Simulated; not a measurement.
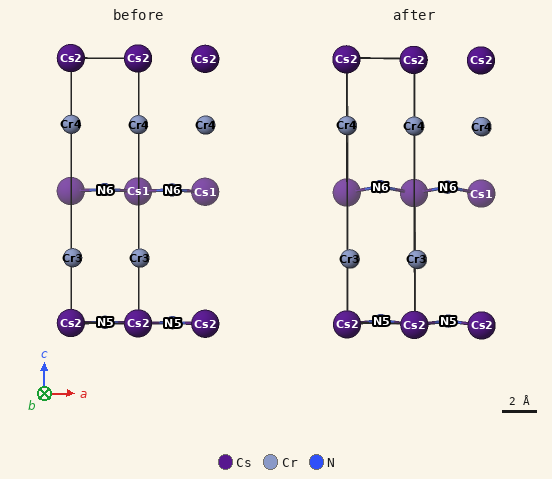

The structure of a crystal of CsCrN (a generated structure, set up in P1) (coarse preliminary run) before (left) and after (right) a relaxation, at one scale.

A ball-and-stick model of the cell of the calculation, repeated 2 × 1 × 1 with one cell outlined, seen along the b axis.

Level of theory: DFT PBE, scalar-relativistic, plane waves, PAW.

Input
```yaml
crystal:
  lattice:
    - [4.0702006591, -0.0374718707, -0.011074187]
    - [-0.0374718707, 4.0903855171, -0.0391629878]
    - [-0.0428957227, -0.1516973359, 16.0466609789]
  atoms:
    - { symbol: Cs, position: [0.9908683567, -0.0211164993, 0.4977512787] }
    - { symbol: Cs, position: [-0.0080253468, 0.0158459119, -0.0004247452] }
    - { symbol: Cr, position: [1.0193333558, -0.0062539857, 0.2459441244], spin: 5.47 }
    - { symbol: Cr, position: [0.999431437, 0.0062400971, 0.7496058033], spin: 5.47 }
    - { symbol: "N", position: [0.5020026811, 0.5109040298, 0.0030564319], spin: -2.05 }
    - { symbol: "N", position: [0.4963895162, 0.4943804461, 0.5040671069], spin: -2.05 }
basis:
  ecutwfc: 420
kpoints:
  mp_grid: { grid: [6, 6, 2] }
hamiltonian:
  xc: pbe
scf:
  occupations: { method: gaussian, width: 0.2 }
  lower_state_search: "off"
output:
  forces: true
  stress: true
  eigenvalues: true
  populations: true
magnetization:
  spin_polarized: true
relax:
  adjacent_minimum: "off"
  f_tol: 0.025
  max_steps: 60
  cell: { stress_tol: 0.25 }
```

Command:
```bash
dft run input.yaml --threads 1 --pin off --max-ram 2560MiB --backend cpu --events-out ev --progress --plain --runs-dir out
```

Describe what moved and what it gained.

Answer. The run was cut off at its time limit before the relaxation converged, so the last structure is only a point on the way. The energy falls by 7.0 meV per atom in 2 geometry steps. The largest force component goes from 0.19 to 0.069 eV/Å. Pressure: 0.21 GPa at the start and −0.10 GPa at the end. The atom that moves furthest relative to the cell is N6 (0.20 Å roughly along [−1 −1 1]). Largest moves by element: N 0.20 Å, Cr 0.10 Å, Cs 0.09 Å. Cell: a 4.070 → 4.075 Å (+0.1 %), b 4.091 → 4.115 Å (+0.6 %), c 16.047 → 16.055 Å (0.0 %), α 91.1° → 91.6°, β 90.3° → 90.6°, γ 91.1° → 90.1°. Volume +0.7 %. Some distances before and after: Cs1–N6 2.802 → 2.924 Å, Cs2–N5 2.846 → 2.907 Å, Cs2–N5 (another image) 2.956 → 2.905 Å, Cs2–N5 (another image) 2.868 → 2.912 Å. Among the angles between lasting bonds that change: N6–Cs1–N6 175.8° → 165.7°, Cs1–N6–Cs1 175.8° → 165.7°, N6–Cs1–N6 175.4° → 165.7°. The space group stays P1 (No. 1). Cost: 5.6 min on 1 thread of Intel(R) Xeon(R) CPU @ 2.80GHz (Skylake/Cascade Lake), with other jobs on the host, peak memory 1.1 GiB.

Limits of the set-up: layers or molecules are held without a dispersion correction, so their spacing is unreliable.
